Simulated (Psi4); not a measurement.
# SiH2SF (SMILES F[SiH]S): CASSCF(5,5)/cc-pVDZ (density fitting, density fitting for correlation, nat orbs yes, sweep point 3)

What is the energy change on altering one bond length of SiH2SF at CASSCF(5,5)/cc-pVDZ (density fitting, density fitting for correlation, nat orbs yes, sweep point 3)? 

The calculation is run with Psi4 1.11.

**1. Starting point**

SiH2SF has 5 atoms, charge 0, and is taken as a doublet. SMILES: `F[SiH]S`. Geometry: relaxed at PBE0-D4/def2-TZVP. This is one conformer, not always the lowest.

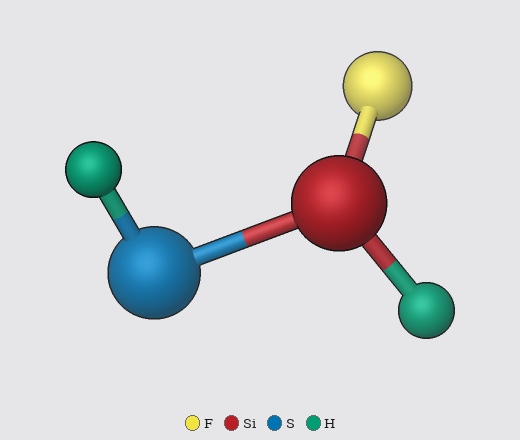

Viewed from a chosen angle; fluorine yellow, silicon red, sulfur blue, hydrogen teal.

**2. A single-point energy at CASSCF(5,5)/cc-pVDZ (density fitting, density fitting for correlation, nat orbs yes, sweep point 3)**

Contents of calc.dat:

```
memory 1.6 GB

molecule geom {
  0 2
  F     -1.242300    -0.527200     1.134200
  Si    -0.629400    -0.168000    -0.303300
  S      1.400700     0.438500    -0.191800
  H     -0.621800    -1.416500    -1.115500
  H      1.142700     1.599500     0.435000
  symmetry c1
}

set reference rohf
set puream true
set scf_type df
set restricted_docc [18]
set active [5]
set mcscf_type df
set mcscf_maxiter 80
set mcscf_r_convergence 0.0001
set mcscf_e_convergence 1e-06
set nat_orbs true
set maxiter 100

energy('casscf/cc-pVDZ')
```

Started as:

```
$ psi4 -i calc.dat -o calc.out -n 1
```

calc.out:

```text
Psi4 1.11 release

   => Loading Basis Set <=

    Name: CC-PVDZ
    Role: ORBITAL
    Keyword: BASIS

         ---------------------------------------------------------
                                   SCF
                             ROHF Reference
                        1 Threads,   1525 MiB Core
         ---------------------------------------------------------

  ==> Geometry <==

    Molecular point group: c1
    Full point group: C1

    Geometry (in Angstrom), charge = 0, multiplicity = 2:

       Center              X                  Y                   Z               Mass
    ------------   -----------------  -----------------  -----------------  -----------------
         F           -1.292913981266    -0.520877404589     1.057071991713    18.998403162730
         SI          -0.680013981266    -0.161677404589    -0.380428008287    27.976926534650
         S            1.350086018734     0.444822595411    -0.268928008287    31.972071174400
         H           -0.672413981266    -1.410177404589    -1.192628008287     1.007825032230
         H            1.092086018734     1.605822595411     0.357871991713     1.007825032230

  Running in c1 symmetry.

  Rotational constants: A =      0.75549  B =      0.12863  C =      0.11404 [cm^-1]
  Rotational constants: A =  22648.87382  B =   3856.10209  C =   3418.85291 [MHz]
  Nuclear repulsion =  142.484404698713689

  Charge       = 0
  Multiplicity = 2
  Electrons    = 41
  Nalpha       = 21
  Nbeta        = 20

  ==> Algorithm <==

  SCF Algorithm Type is DF.
  DIIS enabled.
  MOM disabled.
  Fractional occupation disabled.
  Guess Type is SAD.
  Energy threshold   = 1.00e-08
  Density threshold  = 1.00e-08
  Integral threshold = 1.00e-12

  ==> Primary Basis <==

  Basis Set: CC-PVDZ
    Blend: CC-PVDZ
    Number of shells: 28
    Number of basis functions: 60
    Number of Cartesian functions: 63
    Spherical Harmonics?: true
    Max angular momentum: 2

   => Loading Basis Set <=

    Name: (CC-PVDZ AUX)
    Role: JKFIT
    Keyword: DF_BASIS_SCF

  ==> Integral Setup <==

  DFHelper Memory: AOs need 0.011 GiB; user supplied 1.118 GiB.
  SCF_SUBTYPE=INCORE selected. In-core MEM_DF algorithm will be used.
  Using in-core AOs.

  ==> MemDFJK: Density-Fitted J/K Matrices <==

    J tasked:                   Yes
    K tasked:                   Yes
    wK tasked:                   No
    Memory [MiB]:              1144
    Algorithm:                 Core
    Schwarz Cutoff:           1E-12
    Mask sparsity (%):       0.0000
    Fitting Condition:        1E-10

   => Auxiliary Basis Set <=

  Basis Set: (CC-PVDZ AUX)
    Blend: CC-PVDZ-JKFIT
    Number of shells: 114
    Number of basis functions: 340
    Number of Cartesian functions: 391
    Spherical Harmonics?: true
    Max angular momentum: 3

  Minimum eigenvalue in the overlap matrix is 1.5694634799E-02.
  Reciprocal condition number of the overlap matrix is 4.4064370453E-03.
    Using symmetric orthogonalization.

  ==> Pre-Iterations <==

  SCF Guess: Superposition of Atomic Densities via on-the-fly atomic UHF (no occupation information).

   -------------------------
    Irrep   Nso     Nmo
   -------------------------
     A         60      60
   -------------------------
    Total      60      60
   -------------------------

  ==> Iterations <==

                           Total Energy        Delta E     RMS |[F,P]|

   @DF-ROHF iter SAD:  -786.48649678551669   -7.86486e+02   0.00000e+00
   @DF-ROHF iter   1:  -787.04922683924542   -5.62730e-01   3.95157e-03 DIIS
   @DF-ROHF iter   2:  -787.09434644491114   -4.51196e-02   2.39152e-03 DIIS
   @DF-ROHF iter   3:  -787.10863169191680   -1.42852e-02   3.88161e-04 DIIS
   @DF-ROHF iter   4:  -787.10976599118817   -1.13430e-03   1.09959e-04 DIIS
   @DF-ROHF iter   5:  -787.10986325742067   -9.72662e-05   2.90432e-05 DIIS
   @DF-ROHF iter   6:  -787.10987047789877   -7.22048e-06   7.35184e-06 DIIS
   @DF-ROHF iter   7:  -787.10987105457161   -5.76673e-07   2.24156e-06 DIIS
   @DF-ROHF iter   8:  -787.10987110899168   -5.44201e-08   5.19267e-07 DIIS
   @DF-ROHF iter   9:  -787.10987111257384   -3.58216e-09   1.47625e-07 DIIS
   @DF-ROHF iter  10:  -787.10987111288500   -3.11161e-10   4.00703e-08 DIIS
   @DF-ROHF iter  11:  -787.10987111290899   -2.39879e-11   1.08528e-08 DIIS
   @DF-ROHF iter  12:  -787.10987111291024   -1.25056e-12   2.61322e-09 DIIS
  Energy and wave function converged.

  ==> Post-Iterations <==

    Orbital Energies [Eh]
    ---------------------

    Doubly Occupied:

       1A    -91.965381     2A    -68.862706     3A    -26.292888
       4A     -8.970797     5A     -6.652413     6A     -6.651332
       7A     -6.649262     8A     -6.204521     9A     -4.311259
      10A     -4.309660    11A     -4.308843    12A     -1.592719
      13A     -0.988363    14A     -0.754769    15A     -0.668365
      16A     -0.663474    17A     -0.618041    18A     -0.532194
      19A     -0.471003    20A     -0.403493

    Singly Occupied:

      21A     -0.152651

    Virtual:

      22A      0.144337    23A      0.156499    24A      0.182737
      25A      0.217855    26A      0.390532    27A      0.396676
      28A      0.435575    29A      0.460033    30A      0.485957
      31A      0.539673    32A      0.546818    33A      0.599266
      34A      0.620141    35A      0.705748    36A      0.716415
      37A      0.786565    38A      0.792357    39A      0.835240
      40A      0.927847    41A      0.959055    42A      1.011519
      43A      1.062670    44A      1.255988    45A      1.320571
      46A      1.546527    47A      1.587522    48A      1.600598
      49A      1.683044    50A      1.697125    51A      1.715100
      52A      1.782978    53A      2.184926    54A      2.334180
      55A      2.566008    56A      3.981449    57A      3.986442
      58A      4.040229    59A      4.049961    60A      4.267728

    Final Occupation by Irrep:
              A
    DOCC [    20 ]
    SOCC [     1 ]
    NA   [    21 ]
    NB   [    20 ]

  @DF-ROHF Final Energy:  -787.10987111291024

   => Energetics <=

    Nuclear Repulsion Energy =            142.4844046987136892
    One-Electron Energy =               -1375.0777052859361902
    Two-Electron Energy =                 445.4834294743123451
    Total Energy =                       -787.1098711129102412

Computation Completed

Properties will be evaluated at   0.000000,   0.000000,   0.000000 [a0]

Properties computed using the SCF density matrix

 Multipole Moments:

 ------------------------------------------------------------------------------------
     Multipole            Electronic (a.u.)      Nuclear  (a.u.)        Total (a.u.)
 ------------------------------------------------------------------------------------

 L = 1.  Multiply by 2.5417464519 to convert [e a0] to [Debye]
 Dipole X            :         -1.7657489            1.6339078           -0.1318412
 Dipole Y            :         -0.2441650            0.6829969            0.4388320
 Dipole Z            :          1.4069539           -1.7951422           -0.3881883
 Magnitude           :                                                    0.6005379

 ------------------------------------------------------------------------------------

	total time  =          1 seconds =       0.02 minutes
  Constructing Basis Sets for MCSCF...

   => Loading Basis Set <=

    Name: (CC-PVDZ AUX)
    Role: JKFIT
    Keyword: DF_BASIS_SCF

         ---------------------------------------------------------
                Multi-Configurational Self-Consistent Field
                            (a 'D E T C I' module)

         ---------------------------------------------------------

Warning: iopen=0,opentype!=closed. Making iopen=1

   ==> Parameters <==

    EX LEVEL       =        5      H0 BLOCKSIZE  =     1000
    VAL EX LEVEL   =        0      H0 GUESS SIZE =     1000
    H0COUPLINGSIZE =        0      H0 COUPLING   =       NO
    MAXITER        =       12      NUM PRINT     =       20
    NUM ROOTS      =        1      ICORE         =        1
    PRINT LVL      =        1      FCI           =      YES
    R CONV         = 1.00e-07      MIXED         =      YES
    E CONV         = 1.00e-06      MIXED4        =      YES
    R4S            =       NO      REPL OTF      =       NO
    DIAG METHOD    =      SEM      FOLLOW ROOT   =        0
    PRECONDITIONER = DAVIDSON      UPDATE        = DAVIDSON
    S              =   0.5000      Ms0           =       NO
    GUESS VECTOR   =  H0BLOCK      OPENTYPE      = HIGHSPIN
    COLLAPSE SIZE  =        1      HD AVG        = EVANGELISTI
    MAX NUM VECS   =       13      REF SYM       =     AUTO
    IOPEN        =      YES

    EX ALLOW       =  1  1  1  1  1
    STATE AVERAGE  =  0(1.00)

   ==> CI Orbital and Space information <==

   ------------------------------------
               Space    Total     A
   ------------------------------------
                 Nso       60    60
                 Nmo       60    60
               Ndocc       20    20
               Nsocc        1     1
   ------------------------------------
               MCSCF Spaces
   ------------------------------------
         Frozen DOCC        0     0
     Restricted DOCC       18    18
              Active        5     5
     Restricted UOCC       37    37
         Frozen UOCC        0     0
   ------------------------------------

   ==> Setting up CI strings <==

    There are 10 alpha and 10 beta strings
    The CI space requires 100 (1.00E+02) determinants and 1 blocks

   ==> Setting up DF-MCSCF integrals <==

  DFHelper Memory: AOs need 0.011 GiB; user supplied 1.192 GiB.
  SCF_SUBTYPE=INCORE selected. In-core MEM_DF algorithm will be used.
  Using in-core AOs.

  ==> MemDFJK: Density-Fitted J/K Matrices <==

    J tasked:                   Yes
    K tasked:                   Yes
    wK tasked:                   No
    Memory [MiB]:              1220
    Algorithm:                 Core
    Schwarz Cutoff:           1E-12
    Mask sparsity (%):       0.0000
    Fitting Condition:        1E-10

   => Auxiliary Basis Set <=

  Basis Set: (CC-PVDZ AUX)
    Blend: CC-PVDZ-JKFIT
    Number of shells: 114
    Number of basis functions: 340
    Number of Cartesian functions: 391
    Spherical Harmonics?: true
    Max angular momentum: 3

  DFHelper Memory: AOs need 0.011 GiB; user supplied 1.192 GiB.
  SCF_SUBTYPE=INCORE selected. In-core MEM_DF algorithm will be used.
  Using in-core AOs.

   ==> Starting DF-MCSCF iterations <==

           Iter         Total Energy       Delta E   Orb RMS    CI RMS  NCI NORB
   @DF-MCSCF  1:   -787.111124162106   -1.2530e-03  2.71e-04  1.24e-13    1    1  Initial CI
   @DF-MCSCF  2:   -787.123448751286   -1.2325e-02  1.21e-03  6.50e-08    9    1  TS
   @DF-MCSCF  3:   -787.131688759599   -8.2400e-03  9.00e-04  4.18e-07    8    1  TS
   @DF-MCSCF  4:   -787.135283756526   -3.5950e-03  6.41e-04  3.21e-07    8    1  TS, DIIS
   @DF-MCSCF  5:   -787.136921543401   -1.6378e-03  4.13e-04  4.96e-07    7    1  TS, DIIS
   @DF-MCSCF  6:   -787.137969908237   -1.0484e-03  2.18e-04  2.13e-07    8    1  TS, DIIS
   @DF-MCSCF  7:   -787.138025717969   -5.5810e-05  1.56e-04  8.19e-08    8    1  TS, DIIS
   @DF-MCSCF  8:   -787.138165149045   -1.3943e-04  9.51e-05  6.31e-08    8    1  TS, DIIS
   @DF-MCSCF  9:   -787.138264648915   -9.9500e-05  6.19e-05  2.35e-08    9    1  TS, DIIS
   @DF-MCSCF 10:   -787.138307890210   -4.3241e-05  5.01e-05  3.35e-08    9    1  TS, DIIS
   @DF-MCSCF 11:   -787.138334570463   -2.6680e-05  3.86e-05  3.05e-08    9    1  TS, DIIS
   @DF-MCSCF 12:   -787.138353399021   -1.8829e-05  2.09e-05  3.85e-08    9    1  TS, DIIS
   @DF-MCSCF 13:   -787.138356150576   -2.7516e-06  1.37e-05  1.10e-08    9    1  TS, DIIS
   @DF-MCSCF 14:   -787.138358236227   -2.0857e-06  7.71e-06  4.08e-09   10    1  TS, DIIS
   @DF-MCSCF 15:   -787.138358461153   -2.2493e-07  4.99e-06  1.65e-09    9    1  TS, DIIS

          @DF-MCSCF has converged!

   @DF-MCSCF Final Energy: -787.138358461152620

   Computing CI Natural Orbitals

   ==> Starting CI iterations <==

    H0 Block Eigenvalue = -787.13835846

    Simultaneous Expansion Method (Block Davidson Method)
    Using 1 initial trial vectors

     Iter   Root       Total Energy       Delta E      C RMS

   @CI  0:     0   -787.138358461153   -5.5441E+00   6.4834E-13
    Warning: Norm of correction (root 0) is < 1.0E-13
   @CI  1:     0   -787.138358461153   0.0000E+00   2.1911E-13 c

   ==> Energetics <==

    SCF energy =         -787.109871112910241
    Total MCSCF energy = -787.138358461152620

   ==> MCSCF root 0 information <==

    MCSCF Root 0 energy =  -787.138358461152507

   Active Space Natural occupation numbers:

         A   1.984818         A   1.976840         A   1.001135
         A   0.020938         A   0.016269

   The 20 most important determinants:

    *   1    0.990031  (    0,    0)  19AX 20AX 21AA
    *   2    0.069379  (    2,    3)  19AX 21AA 22AX
    *   3    0.046821  (    6,    7)  20AX 21AA 23AX
    *   4    0.044076  (    0,    9)  19AA 20AA 21AA 22AB 23AB
    *   5    0.043537  (    9,    0)  19AB 20AB 21AA 22AA 23AA
    *   6    0.042441  (    5,    6)  19AX 21AA 23AX
    *   7   -0.033440  (    6,    3)  19AB 20AA 21AA 22AB 23AA
    *   8   -0.033241  (    2,    7)  19AA 20AB 21AA 22AA 23AB
    *   9    0.033174  (    3,    4)  20AX 21AA 22AX
    *  10    0.024534  (    2,    1)  19AX 21AX 22AA
    *  11   -0.018672  (    0,    5)  19AA 20AA 21AX 22AB
    *  12    0.015332  (    1,    3)  19AX 20AA 22AX
    *  13   -0.015265  (    6,    1)  19AB 20AA 21AX 23AA
    *  14    0.013768  (    6,    2)  20AX 21AX 23AA
    *  15    0.013227  (    4,    1)  19AX 20AA 21AB 23AA
    *  16    0.012960  (    5,    1)  19AX 21AX 23AA
    *  17    0.012637  (    8,    0)  19AB 20AX 22AA 23AA
    *  18   -0.012170  (    1,    2)  19AA 20AX 21AB 22AA
    *  19    0.011690  (    1,    1)  19AX 20AA 21AB 22AA
    *  20    0.010816  (    3,    6)  19AB 20AA 21AA 22AA 23AB

Properties will be evaluated at   0.000000,   0.000000,   0.000000 [a0]

Properties computed using the CASSCF density matrix

 Multipole Moments:

 ------------------------------------------------------------------------------------
     Multipole            Electronic (a.u.)      Nuclear  (a.u.)        Total (a.u.)
 ------------------------------------------------------------------------------------

 L = 1.  Multiply by 2.5417464519 to convert [e a0] to [Debye]
 Dipole X            :         -1.6843443            1.6339078           -0.0504365
 Dipole Y            :         -0.2248722            0.6829969            0.4581247
 Dipole Z            :          1.4126749           -1.7951422           -0.3824672
 Magnitude           :                                                    0.5989184

 ------------------------------------------------------------------------------------

    Psi4 run time: 0:00:04.72
```

Wall time 6.3 s (1 thread of Intel Xeon Platinum 8259CL at 2.50GHz (Skylake/Cascade Lake), shared host); peak memory 0.23 GiB.

(Part 1 of 2 ends here.)
